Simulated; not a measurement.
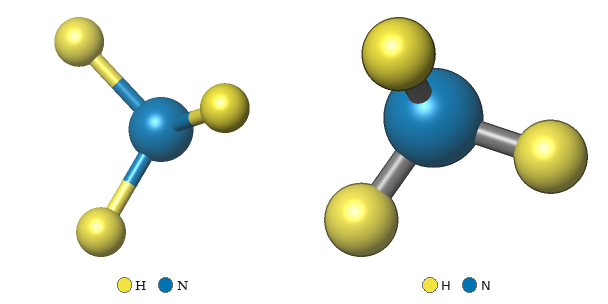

Two views of one molecule.

What does the picture show?

The molecule is NH₃. Coordination: 1 N trigonal pyramidal.

More results for the same structure follow; atom numbers are the same in all pictures, views and colours differ. The geometry was computed by an optimisation with PBE0-D4/def2-TZVP.

### Geometry

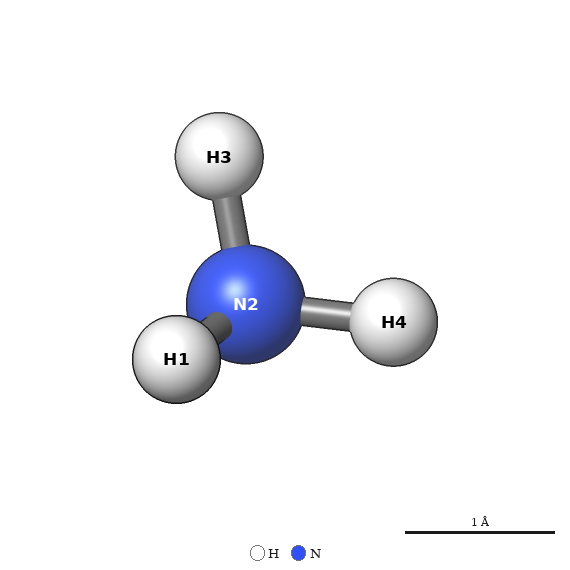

The atoms are numbered.

Give these bond angles: H1–N2–H3.

| angle | degrees |
| --- | --- |
| H1–N2–H3 | 107.1 |

### Vibrations

Harmonic vibrations computed with RKS PBE0-D4/def2-TZVP at a stationary point of the same level.

**How many vibrational modes are there, and where do they lie?**

6 modes: 1031, 1670, 1670, 3502, 3631, 3631 cm⁻¹.

### Charges

The questions are on Mulliken charges. Method: RKS PBE0-D4/def2-TZVP.

Give the Mulliken charges atom by atom.

| atom | value (e) |
| --- | --- |
| H1 | 0.23 |
| N2 | −0.70 |
| H3 | 0.23 |
| H4 | 0.23 |

### Thermal motion

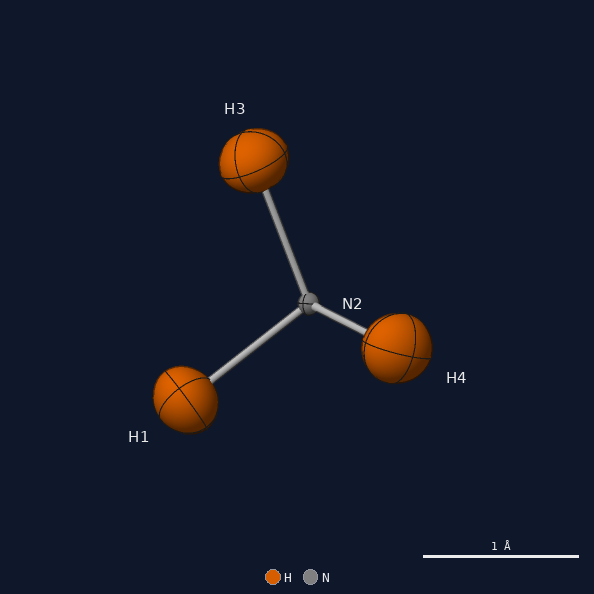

Displacement ellipsoids at the 50 % level, enlarged 2 times, from the internal vibrations of the free molecule (harmonic, no overall translation or rotation; no half-axis is drawn under 0.075 Å). Vibrations computed with RKS PBE0-D4/def2-TZVP. Temperature: 600 K.

**Which atom has the largest mean-square displacement?**

H1, H3, H4, with U_eq = 0.0054 Å².

List U_eq and the three principal root-mean-square amplitudes for each kind of atom.

```
      atom  U_eq (Å²)   rms amplitudes (Å)
H1, H3, H4     0.0054  0.066, 0.076, 0.079
        N2    0.00012  0.008, 0.008, 0.015
```

Mulliken values depend strongly on the basis set and can even reverse the polarity of a bond.

Wall times with 4 atoms in the input: PBE0-D4/def2-TZVP relaxation, 0.7 s; PBE0-D4/def2-TZVP vibrational analysis, 1.8 s. They ran on 8 threads of Arm Neoverse V2. Launch command: `dft run in.yaml --threads 8 --pin off --events-out ev --progress --plain --max-ram 19148MiB`. This isn't a like-for-like benchmark. The hosts were shared, so the times are rough. The program was a development build.
